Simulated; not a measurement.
# Calculations on C₃H₁₀BFSi

### Relaxation

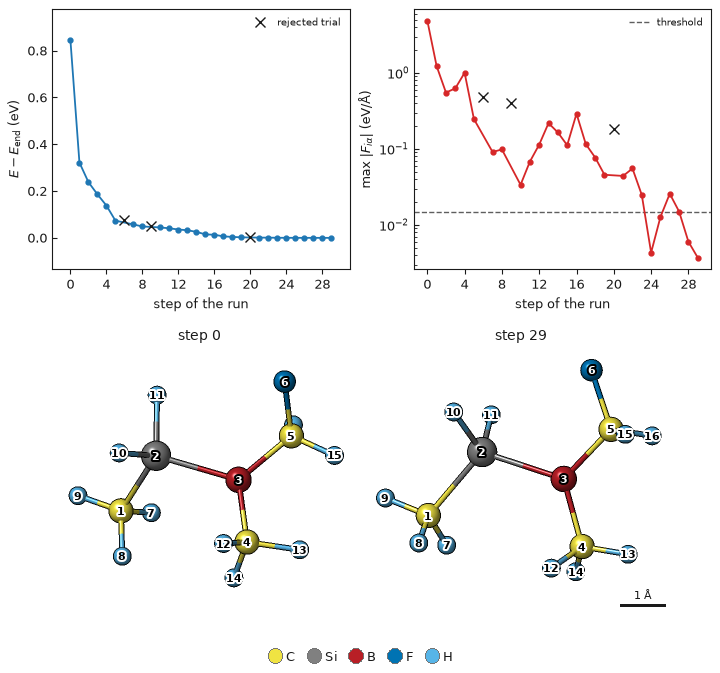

First and last geometry of a relaxation of C3H10BFSi, with the history of the run. A ball-and-stick model, seen at a tilt.

The run was meant to prepare an end point of a later path (torsion) calculation, from a guessed geometry; whether the relaxed structure still is that end point isn't judged here.

Level of theory: RKS B3LYP/6-31G*.

The input:
```yaml
crystal:
  periodic: [false, false, false]
  atoms:
    - { symbol: C, position_ang: [0.2899, -2.3831, -0.2268] }
    - { symbol: Si, position_ang: [0.8018, -0.8421, 0.7188] }
    - { symbol: B, position_ang: [-0.138, 0.7416, 0.033] }
    - { symbol: C, position_ang: [0.1502, 1.1634, -1.4825] }
    - { symbol: C, position_ang: [-1.0301, 1.5809, 1.0062] }
    - { symbol: F, position_ang: [-0.2738, 2.1003, 2.0655] }
    - { symbol: H, position_ang: [-0.8292, -2.4544, -0.1235] }
    - { symbol: H, position_ang: [0.5315, -2.191, -1.3179] }
    - { symbol: H, position_ang: [0.7567, -3.2238, 0.1962] }
    - { symbol: H, position_ang: [2.2593, -0.67, 0.5814] }
    - { symbol: H, position_ang: [0.4754, -1.0198, 2.1643] }
    - { symbol: H, position_ang: [1.1692, 1.3493, -1.6673] }
    - { symbol: H, position_ang: [-0.5521, 2.0975, -1.7228] }
    - { symbol: H, position_ang: [-0.3075, 0.3397, -2.1116] }
    - { symbol: H, position_ang: [-1.5003, 2.4192, 0.4835] }
    - { symbol: H, position_ang: [-1.8259, 0.9697, 1.4479] }
basis:
  gaussian: { orbitals: "6-31G*" }
hamiltonian:
  xc: b3lyp
relax:
  f_tol: 0.015
  max_steps: 40
```

Command:
```bash
dft run input.yaml --threads 2 --pin off --max-ram 3072MiB --backend cpu --events-out ev --progress --plain --runs-dir out
```

> Did the run converge, and what did it change?

It converged. H15 moves most after the best rigid fit: 1.57 Å. By element the largest moves are H 1.57 Å, C 0.76 Å, F 0.51 Å, Si 0.37 Å, B 0.14 Å. Some distances before and after: C4–H13 1.193 → 1.097 Å, Si2–B3 1.965 → 2.037 Å, C1–H9 1.051 → 1.096 Å, C1–H7 1.126 → 1.096 Å. Among the angles between lasting bonds that change: H12–C4–H14 115.0° → 104.5°, B3–C4–H13 106.9° → 115.6°, H8–C1–H9 115.4° → 107.6°. Among other motions, groups turn about B3–C5 by about 65°, Si2–B3 by about 60°. The energy falls by 0.844 eV in 26 accepted moves (29 points after the start). Largest force component: 4.9 eV/Å at the start, 0.0037 eV/Å at the end. The line search rejected the trial steps at points 6, 9, 20 of the run, counted from 0. The forces were under the threshold at step 24 (counted from 0), but the run went on from there.

| step | E − E(0), eV | largest force component, eV/Å | note |
| --- | --- | --- | --- |
| 0 | 0.0000 | 4.8670 |  |
| 1 | -0.5225 | 1.2248 |  |
| 2 | -0.6060 | 0.5505 |  |
| 3 | -0.6582 | 0.6252 |  |
| 4 | -0.7062 | 1.0020 |  |
| 5 | -0.7706 | 0.2463 |  |
| 6 | -0.7672 | 0.4766 | rejected |
| 7 | -0.7869 | 0.0910 |  |
| 8 | -0.7955 | 0.0983 |  |
| 9 | -0.7923 | 0.4046 | rejected |
| 10 | -0.7998 | 0.0337 |  |
| 11 | -0.8034 | 0.0680 |  |
| 12 | -0.8086 | 0.1139 |  |
| 13 | -0.8117 | 0.2180 |  |
| 14 | -0.8186 | 0.1646 |  |
| 15 | -0.8294 | 0.1117 |  |
| 16 | -0.8309 | 0.2902 |  |
| 17 | -0.8378 | 0.1152 |  |
| 18 | -0.8402 | 0.0770 |  |
| 19 | -0.8420 | 0.0457 |  |
| 20 | -0.8400 | 0.1818 | rejected |
| 21 | -0.8432 | 0.0441 |  |
| 22 | -0.8433 | 0.0552 |  |
| 23 | -0.8439 | 0.0248 |  |
| 24 | -0.8440 | 0.0043 |  |
| 25 | -0.8441 | 0.0127 |  |
| 26 | -0.8442 | 0.0257 |  |
| 27 | -0.8442 | 0.0150 |  |
| 28 | -0.8442 | 0.0060 |  |
| 29 | -0.8443 | 0.0037 |  |

### Relaxation

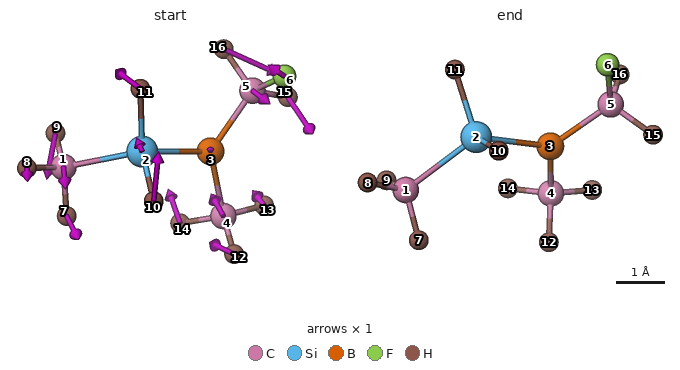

The structure of C3H10BFSi before (left) and after (right) a relaxation, at one scale. The purple arrows give the displacements, at their true length.

A ball-and-stick model, seen at a tilt.

The run was meant to prepare an end point of a later path (torsion) calculation, from a guessed geometry; whether the relaxed structure still is that end point isn't judged here.

Theory: RKS B3LYP/6-31G*. Settings: no spin polarisation; force threshold 0.015 eV/Å; at most 40 steps.

### Describe what moved and what it gained.

The energy falls by 81.5 kJ/mol in 20 accepted moves (22 points after the start). The largest force component goes from 3.1 to 0.011 eV/Å. The line search rejected the trial steps at points 7, 14 of the run, counted from 0. H15 moves most after the best rigid fit: 1.55 Å. By element the largest moves are H 1.55 Å, C 0.75 Å, F 0.51 Å, Si 0.35 Å, B 0.13 Å. Near-neighbour distances that change, for instance: C4–H13 1.193 → 1.097 Å, Si2–B3 1.965 → 2.037 Å, C1–H9 1.051 → 1.096 Å, C1–H7 1.126 → 1.096 Å. Bond angles that change, for instance: H12–C4–H14 115.0° → 104.6°, B3–C4–H13 106.9° → 115.6°, H8–C1–H9 115.4° → 107.6°. Among other motions, groups turn about B3–C5 by about 60°, Si2–B3 by about 60°. The run took 75 s on 2 threads of AMD EPYC 7R43 64-Core Processor (Zen 3), on a shared host, peak memory 0.3 GiB.

### Path

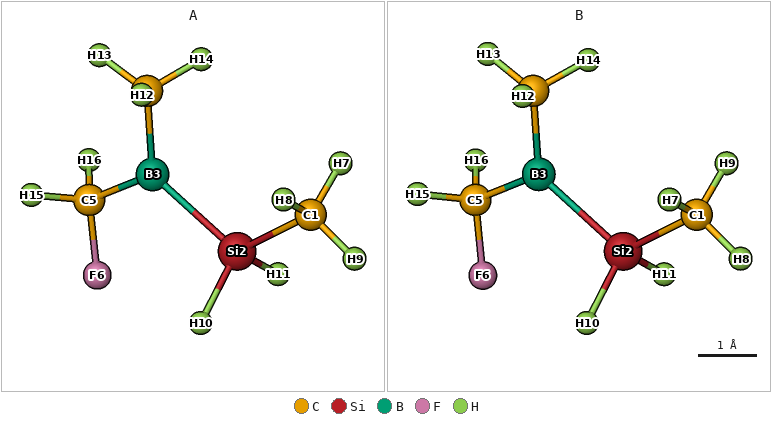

The two relaxed end points of a path for C3H10BFSi. Style: ball-and-stick. Shown at a tilt.

These are results of an electronic-structure code, RKS B3LYP/6-31G*, not measurements.

Run with 5 movable images; climbing image; force threshold 0.03 eV/Å; iteration limit 60.

Start:
```xyz
16

C     0.8210   -2.3461   -0.3754
Si    0.4941   -0.9504    0.8703
B    -0.2779    0.7513    0.0593
C    -0.5888    0.9267   -1.4737
C    -0.5783    1.9568    1.0179
F    -0.2665    1.7352    2.3661
H    -0.1002   -2.6509   -0.8853
H     1.5397   -2.0366   -1.1430
H     1.2308   -3.2302    0.1254
H     1.7723   -0.6161    1.5688
H    -0.4454   -1.4498    1.9199
H     0.3365    0.7955   -2.0555
H    -1.0332    1.8882   -1.7609
H    -1.2526    0.1239   -1.8267
H    -0.0276    2.8529    0.6829
H    -1.6468    2.2270    0.9543
```

End:
```xyz
16

C     0.8588   -2.3316   -0.3820
Si    0.5728   -0.9199    0.8552
B    -0.3005    0.7414    0.0633
C    -0.7087    0.8792   -1.4503
C    -0.5712    1.9588    1.0159
F    -0.1535    1.7793    2.3416
H     1.5193   -2.0195   -1.1990
H     1.3229   -3.1946    0.1079
H    -0.0837   -2.6703   -0.8271
H     1.8828   -0.5376    1.4641
H    -0.2836   -1.4221    1.9726
H     0.2051    0.8476   -2.0651
H    -1.2527    1.7952   -1.7134
H    -1.2991    0.0166   -1.7885
H    -0.0805    2.8660    0.6231
H    -1.6508    2.1888    1.0263
```

### What barrier does the band find between them, and by what path?

The two ends have the same energy, and the highest point, image 3, lies 5.54 kJ/mol above the start. The motion is a rotation about the C1–Si2 bond by about 120°. No bond forms or breaks between the ends. The band converged in 26 iterations, with a climbing image at the top. At the top, the vibrational analysis gives one imaginary mode (159i cm⁻¹), as a transition state must have.

Energies of the converged images:

```csv
image,path (Å),E (kJ/mol)
0,0.00,0.00
1,0.64,0.97
2,1.27,3.84
3,1.91,5.54
4,2.53,3.84
5,3.16,0.93
6,3.79,0.02
```

The geometry at the top of the path:

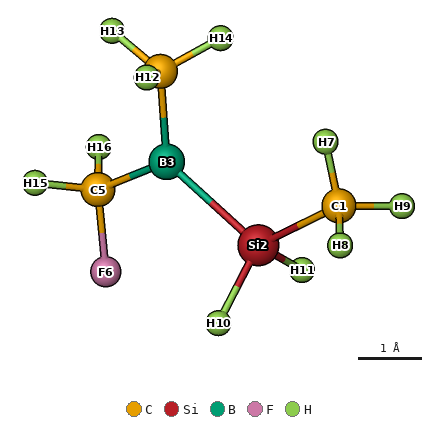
